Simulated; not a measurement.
# Geometry relaxation of Ge₂H₆BrF (part 1 of 2)

The run: geometry relaxation of Ge₂H₆BrF. Method and program: RHF/def2-SVP.

The input holds or restrains some coordinates. It belongs to a series of runs on one base structure; here: pulled along the bonds that form and break, towards end B.

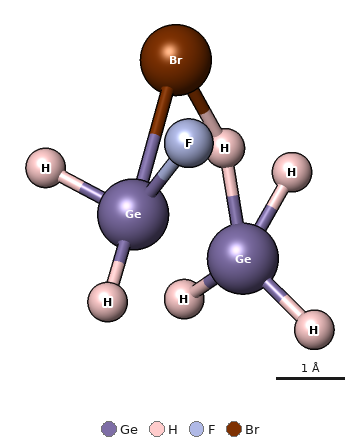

Figure 1. The starting structure (ball-and-stick view, seen at a tilt). Sticks mark near contacts.

The input
```yaml
crystal:
  periodic: [false, false, false]
  atoms:
    - { symbol: Ge, position_ang: [0.0, 0.0, 0.0] }
    - { symbol: Ge, position_ang: [0.0, 0.0, 2.75] }
    - { symbol: H, position_ang: [-1.3958, -0.4318, 3.2674] }
    - { symbol: H, position_ang: [1.0719, -0.9929, 3.2674] }
    - { symbol: H, position_ang: [0.324, 1.4247, 3.2674] }
    - { symbol: H, position_ang: [1.4616, 0.0, -0.5162] }
    - { symbol: H, position_ang: [-0.73, 1.2648, -0.5162] }
    - { symbol: F, position_ang: [-0.7913, -1.3709, -0.5594] }
    - { symbol: Br, position_ang: [-2.5623, 0.0, 0.8514] }
    - { symbol: H, position_ang: [-1.542, 0.0, 2.1674] }
basis:
  gaussian: { orbitals: def2-SVP }
hamiltonian:
  xc: hf
relax:
  f_tol: 0.15
  max_steps: 25
  restrain:
    - { distance: [0, 8], at: 2.4, k: 30.0 }
    - { distance: [9, 1], at: 1.55, k: 30.0 }
    - { distance: [0, 1], at: 3.6, k: 30.0 }
    - { distance: [9, 8], at: 2.75, k: 30.0 }
output:
  orbitals: {}
```

Machine: 4 threads of Arm Neoverse N1, 24 GiB of memory available, shared host.

Launch command:
```bash
dft run input.yaml --threads 4 --pin off --max-ram 5120MiB --backend cpu --events-out ev --progress --plain --runs-dir out
```

Output
```
The last accepted step is kept in [file] (removed where the run ends without a failure and the disk answers)
Engine: dft, aarch64-unknown-linux-gnu
Functional definition: HF
  exchange = exact_x
  correlation = 0
1488 factors; integrals over basis functions are off by at most 3.3e-4 eV
mean field evaluation 1: about -185716.0936 eV, gradient 3.1e1 eV
mean field evaluation 2: about -185716.1405 eV, gradient 3.1e1 eV
mean field evaluation 4: about -185718.6786 eV, gradient 2.7e0 eV
mean field evaluation 8: about -185718.7214 eV, gradient 1.3e-1 eV
mean field -185718.72169279 eV, -6825.0371375390 hartree, gradient 2.3e-5 eV, S^2 0.000000; 0 other end points of the search recorded, 0 dependent functions left out
the calculation of the forces begins
reference -185718.72169279 eV, -6825.0371375390 hartree; 57, 57 occupied and 83, 83 virtual orbitals, 1488 factors
relax step   1: F+E_penalty+E_count = -185718.72169279 eV  Δ(F+E_penalty+E_count) = +0.000e0 eV  max|allowed force component| = 4.949e0 eV/Å  E_restraint = 29.98523499 eV  max|allowed force component, restraints' pulls added| = 2.637e1 eV/Å  Δτ_max = 0.0000 Å  (36 SCF iters, accepted)
  distance Ge 0 - Br 8 = 2.7000 Å
  distance H 9 - Ge 1 = 1.6484 Å
  distance Ge 0 - Ge 1 = 2.7500 Å
  distance H 9 - Br 8 = 1.6652 Å
these checks for a lower state are left out or cut short: starts, cluster_reference, orbital_swaps, neighbouring_geometries, increment
1488 factors; integrals over basis functions are off by at most 3.3e-4 eV
mean field evaluation 16: about -185717.4964 eV, gradient 4.6e-1 eV
mean field -185717.49676376 eV, -6824.9921222277 hartree, gradient 3.0e-5 eV, S^2 0.000000; 0 other end points of the search recorded, 0 dependent functions left out
[... from here on the field's lines of each further geometry are left out, up to the last ...]
relax step   2: F+E_penalty+E_count = -185717.49676376 eV  Δ(F+E_penalty+E_count) = +1.225e0 eV  max|allowed force component| = 3.809e0 eV/Å  E_restraint = 13.67964537 eV  max|allowed force component, restraints' pulls added| = 1.828e1 eV/Å  Δτ_max = 0.1949 Å  (42 SCF iters, accepted)
relax step   3: F+E_penalty+E_count = -185716.78817981 eV  Δ(F+E_penalty+E_count) = +7.086e-1 eV  max|allowed force component| = 2.534e0 eV/Å  E_restraint = 4.06219006 eV  max|allowed force component, restraints' pulls added| = 9.358e0 eV/Å  Δτ_max = 0.1949 Å  (42 SCF iters, accepted)
relax step   4: F+E_penalty+E_count = -185717.25670818 eV  Δ(F+E_penalty+E_count) = -4.685e-1 eV  max|allowed force component| = 1.952e0 eV/Å  E_restraint = 0.19390751 eV  max|allowed force component, restraints' pulls added| = 1.695e0 eV/Å  Δτ_max = 0.1949 Å  (42 SCF iters, accepted)
relax step   5: F+E_penalty+E_count = -185718.14987543 eV  Δ(F+E_penalty+E_count) = -8.932e-1 eV  max|allowed force component| = 1.774e0 eV/Å  E_restraint = 0.04564066 eV  max|allowed force component, restraints' pulls added| = 1.008e0 eV/Å  Δτ_max = 0.1949 Å  (34 SCF iters, accepted)
relax step   6: F+E_penalty+E_count = -185718.95180920 eV  Δ(F+E_penalty+E_count) = -8.019e-1 eV  max|allowed force component| = 9.278e-1 eV/Å  E_restraint = 0.01376421 eV  max|allowed force component, restraints' pulls added| = 9.278e-1 eV/Å  Δτ_max = 0.1952 Å  (34 SCF iters, accepted)
relax step   7: F+E_penalty+E_count = -185719.55705604 eV  Δ(F+E_penalty+E_count) = -6.052e-1 eV  max|allowed force component| = 1.551e0 eV/Å  E_restraint = 0.01223324 eV  max|allowed force component, restraints' pulls added| = 1.507e0 eV/Å  Δτ_max = 0.1967 Å  (33 SCF iters, accepted)
relax step   8: F+E_penalty+E_count = -185720.31893133 eV  Δ(F+E_penalty+E_count) = -7.619e-1 eV  max|allowed force component| = 2.453e0 eV/Å  E_restraint = 0.04236397 eV  max|allowed force component, restraints' pulls added| = 9.347e-1 eV/Å  Δτ_max = 0.1951 Å  (34 SCF iters, accepted)
relax step   9: F+E_penalty+E_count = -185720.69744044 eV  Δ(F+E_penalty+E_count) = -3.785e-1 eV  max|allowed force component| = 2.124e0 eV/Å  E_restraint = 0.18836618 eV  max|allowed force component, restraints' pulls added| = 2.245e0 eV/Å  Δτ_max = 0.1949 Å  (32 SCF iters, accepted)
relax step  10: F+E_penalty+E_count = -185720.76195915 eV  Δ(F+E_penalty+E_count) = -6.452e-2 eV  max|allowed force component| = 2.209e0 eV/Å  E_restraint = 0.10815492 eV  max|allowed force component, restraints' pulls added| = 5.401e-1 eV/Å  Δτ_max = 0.1941 Å  (34 SCF iters, accepted)
relax step  11: F+E_penalty+E_count = -185720.83690252 eV  Δ(F+E_penalty+E_count) = -7.494e-2 eV  max|allowed force component| = 2.312e0 eV/Å  E_restraint = 0.09997500 eV  max|allowed force component, restraints' pulls added| = 2.301e-1 eV/Å  Δτ_max = 0.2000 Å  (34 SCF iters, accepted)
relax step  12: F+E_penalty+E_count = -185720.93197188 eV  Δ(F+E_penalty+E_count) = -9.507e-2 eV  max|allowed force component| = 2.354e0 eV/Å  E_restraint = 0.10786332 eV  max|allowed force component, restraints' pulls added| = 3.933e-1 eV/Å  Δτ_max = 0.1961 Å  (31 SCF iters, accepted)
relax step  13: F+E_penalty+E_count = -185721.01886399 eV  Δ(F+E_penalty+E_count) = -8.689e-2 eV  max|allowed force component| = 2.235e0 eV/Å  E_restraint = 0.10493177 eV  max|allowed force component, restraints' pulls added| = 3.708e-1 eV/Å  Δτ_max = 0.1945 Å  (32 SCF iters, accepted)
relax step  14: F+E_penalty+E_count = -185721.08443526 eV  Δ(F+E_penalty+E_count) = -6.557e-2 eV  max|allowed force component| = 2.195e0 eV/Å  E_restraint = 0.09677688 eV  max|allowed force component, restraints' pulls added| = 1.890e-1 eV/Å  Δτ_max = 0.2000 Å  (33 SCF iters, accepted)
the calculation of the forces begins
reference -185721.11439917 eV, -6825.1250678767 hartree; 57, 57 occupied and 83, 83 virtual orbitals, 1488 factors
relax step  15: F+E_penalty+E_count = -185721.11439917 eV  Δ(F+E_penalty+E_count) = -2.996e-2 eV  max|allowed force component| = 2.178e0 eV/Å  E_restraint = 0.09560678 eV  max|allowed force component, restraints' pulls added| = 1.066e-1 eV/Å  Δτ_max = 0.1961 Å  (33 SCF iters, accepted)
```

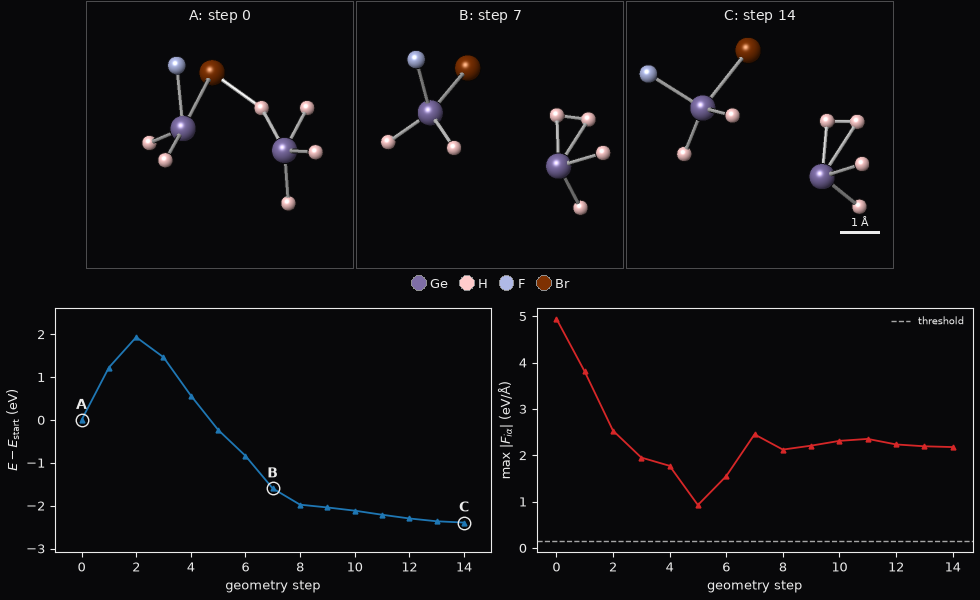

Figure 2. Frames of the restrained relaxation (ball-and-stick view, seen at a tilt) above the curves, on which the letters mark them (the first geometry is step 0 here and step 1 in the log).

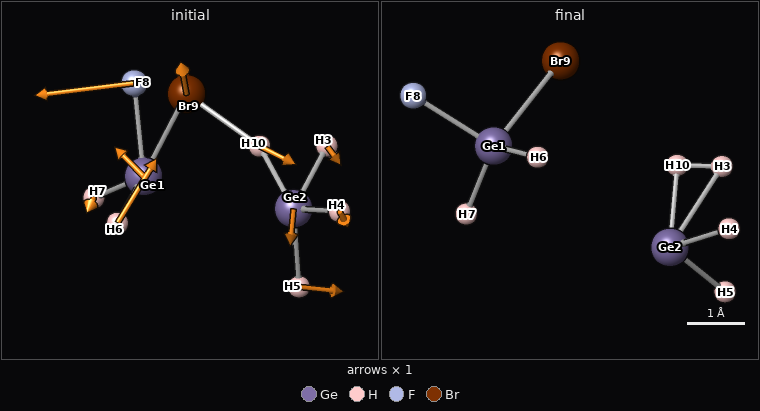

Figure 3. Before (left) and after (right) the restrained relaxation, at one scale (ball-and-stick view, seen at a tilt). The orange arrows give the displacements, at true length. The largest move after the best rigid fit is that of F8, 1.79 Å. Largest moves by element: F 1.79 Å, H 1.36 Å, Br 0.82 Å, Ge 0.77 Å. Among the contacts that change: Br9–H10 1.665 → 2.757 Å, H3–H10 1.191 → 0.790 Å, Ge2–H3 1.550 → 1.877 Å, Ge1–Br9 2.700 → 2.376 Å. New bonds form: H3–H10 (1.19 → 0.79 Å). Bonds break: Br9–H10 (1.67 → 2.76 Å). Among the angles that change: H6–Ge1–Br9 178.9° → 109.9°, H4–Ge2–H10 139.9° → 95.2°, H7–Ge1–Br9 70.0° → 109.7°. Over 14 geometry steps the energy falls by 2.393 eV. Largest force component: 4.9 eV/Å at the start, 2.2 eV/Å at the end. (Atoms are counted from 1 in the order of the input.)

```
  distance Ge 0 - Br 8 = 2.3764 Å
  distance H 9 - Ge 1 = 1.6255 Å
  distance Ge 0 - Ge 1 = 3.6080 Å
  distance H 9 - Br 8 = 2.7565 Å
1488 factors; integrals over basis functions are off by at most 3.8e-4 eV
mean field -185721.11439917 eV, -6825.1250678767 hartree, gradient 3.6e-5 eV, S^2 0.000000; 1 other end points of the search recorded, 0 dependent functions left out
the calculation of the forces begins
reference -185721.11439917 eV, -6825.1250678767 hartree; 57, 57 occupied and 83, 83 virtual orbitals, 1488 factors
Total energy: -185721.11439917 eV, -6825.1250678767 hartree
Atom 0 at    -0.476999    -0.190549    -0.580856 Å, force    -0.562497    -0.149995     0.085407 eV/Å
Atom 1 at     0.375023     0.576488     2.840172 Å, force     2.178293     0.795300     0.276652 eV/Å
Atom 2 at    -1.179906    -0.150952     3.599446 Å, force    -0.013007    -0.033072     0.035027 eV/Å
Atom 3 at     0.994483    -0.667972     3.566032 Å, force    -0.007360     0.033709    -0.012659 eV/Å
Atom 4 at     0.211164     1.487731     4.099487 Å, force    -0.001585     0.022490    -0.028361 eV/Å
Atom 5 at     0.613109    -1.095416    -0.040784 Å, force    -0.081911     0.044974    -0.002740 eV/Å
Atom 6 at    -0.262695     1.306525    -0.664934 Å, force    -0.012643    -0.060802     0.057464 eV/Å
Atom 7 at    -0.766808    -0.720934    -2.192424 Å, force    -0.016089    -0.016202    -0.066865 eV/Å
Atom 8 at    -2.528218    -0.646477     0.528953 Å, force     0.520836     0.076399    -0.480815 eV/Å
Atom 9 at    -1.143053    -0.004543     2.824108 Å, force    -2.004037    -0.712800     0.136889 eV/Å
Dipole moment:     0.258565     0.170291     0.421646 e Å
```

Trajectory as extended XYZ (Å, eV, eV/Å), 15 frames, from step=1 to step=15
```
10
Properties=species:S:1:pos:R:3:forces:R:3 step=1 energy=-185718.72169
Ge    0.0000    0.0000    0.0000    1.6385   2.2950   1.3512
Ge    0.0000    0.0000    2.7500    4.9489   0.3627  -0.7428
H    -1.3958   -0.4318    3.2674    0.1536   0.0491   0.3519
H     1.0719   -0.9929    3.2674   -0.4359   0.1130   0.1998
H     0.3240    1.4247    3.2674   -0.2908  -0.3440   0.0545
H     1.4616    0.0000   -0.5162   -0.1472  -0.4019   0.0709
H    -0.7300    1.2648   -0.5162    0.9299  -0.2311   0.0119
F    -0.7913   -1.3709   -0.5594    0.5478  -1.9337  -1.1496
Br   -2.5623    0.0000    0.8514   -2.7635   0.5244   2.1847
H    -1.5420    0.0000    2.1674   -4.5812  -0.4335  -2.3326
10
Properties=species:S:1:pos:R:3:forces:R:3 step=2 energy=-185717.49676
Ge   -0.0611    0.0250   -0.1324    1.5167   1.1042   2.2205
Ge    0.0372    0.0031    2.9176    3.8094   1.0099  -2.6379
H    -1.3961   -0.4332    3.2786   -0.9619   0.1552   0.3765
H     1.0770   -1.0005    3.2777   -0.0487  -0.6287   0.6586
H     0.3238    1.4316    3.2752   -0.1811   0.2858   0.7509
H     1.4570   -0.0047   -0.5167   -0.5024  -0.3973   0.1742
H    -0.7291    1.2754   -0.5253    0.3651   0.9629  -0.6067
F    -0.7923   -1.4053   -0.5804    0.8903  -2.1344  -1.3317
Br   -2.6305    0.0067    0.6690   -2.3170   0.5330   1.9618
H    -1.4499   -0.0042    2.3161   -2.5704  -0.8905  -1.5661
10
Properties=species:S:1:pos:R:3:forces:R:3 step=3 energy=-185716.78818
Ge   -0.1528    0.0386   -0.2358    1.6507   0.2851   2.1197
Ge    0.0947    0.0194    3.0371    2.4340   1.0604  -2.5337
H    -1.4143   -0.4263    3.2864   -0.8935   0.0125   1.1417
H     1.0812   -1.0200    3.2946    0.2102  -1.1344   0.6919
H     0.3232    1.4460    3.2977   -0.1188   0.8091   1.0163
H     1.4351   -0.0113   -0.5095   -1.2001  -0.3409   0.3956
H    -0.7322    1.3059   -0.5447    0.0889   2.0366  -1.0857
F    -0.7762   -1.4523   -0.6092    1.0371  -2.4748  -1.4751
Br   -2.6682    0.0218    0.4783   -1.9103   0.4831   1.2276
H    -1.3545   -0.0278    2.4842   -1.2984  -0.7368  -1.4982
```

Cost: the run behind this (10 atoms in its input) took 60 s on 4 threads of Arm Neoverse N1. The machine was shared with other jobs. The program was a development build.
